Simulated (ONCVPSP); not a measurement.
```yaml
element: Mn
generator: ONCVPSP 4.0.1
type: optimised norm-conserving Vanderbilt (ONCV)
functional: PBE
relativity: scalar-relativistic
frozen_core: [Ne] 3s2
valence_charge: 13
reference_configuration: 3p6 3d5 4s1 (charge +1)
partial_waves: 4s: rc 2.20 bohr, ncon 4, nbas 7, qcut 3.2 1/bohr, 1 projector; 3p: rc 0.85 bohr, ncon 4, nbas 7, qcut 10.2 1/bohr, 2 projectors, debl 2.3 Ha; 3d: rc 1.70 bohr, ncon 4, nbas 9, qcut 9 1/bohr, 2 projectors, debl 0.6 Ha
local_potential: polynomial inside 0.70 bohr (lpopt 5, dvloc0 3 Ha)
core_correction: Teter function fitted to the true core (icmod 2), fcfact 0.55
```

In the p channel the program set the typed energies aside and used -2.309, 0.250 Ha.

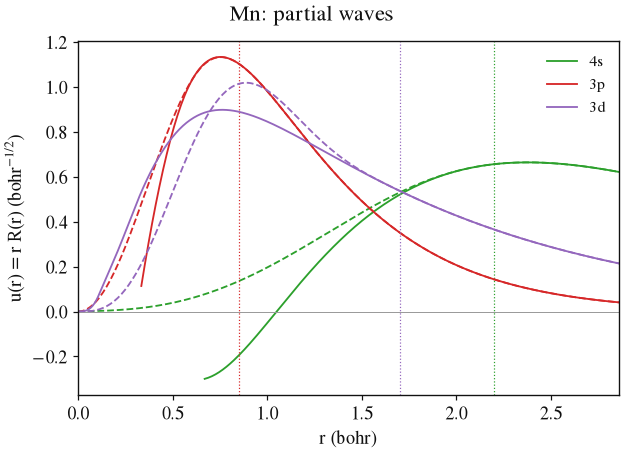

All-electron valence functions (solid) with their pseudo partners (dashed). Dotted lines mark the matching radii. The all-electron curves start outside the innermost oscillations, which aren't drawn.

Pseudo-waves: 4s has no node; 3p has no node; 3d has no node.

- Cutoffs needed: 52 Ha and 172 Ha (the cutoffs at which the residual kinetic energy of the hardest occupied pseudo-wave falls to 1 and 0.1 mHa per electron)
- Ghost test: GHOST(-) flagged for s at -294.2 eV; no localised positive-energy state flagged
- Configuration tests: 1 of 4 tests not solved
- rms error of d²Exc/dni dnj: 3.74 mHa without and 2.13 mHa with the model core

Cost: the ONCVPSP run behind this took 3.4 s of wall time on one thread (processor not recorded).
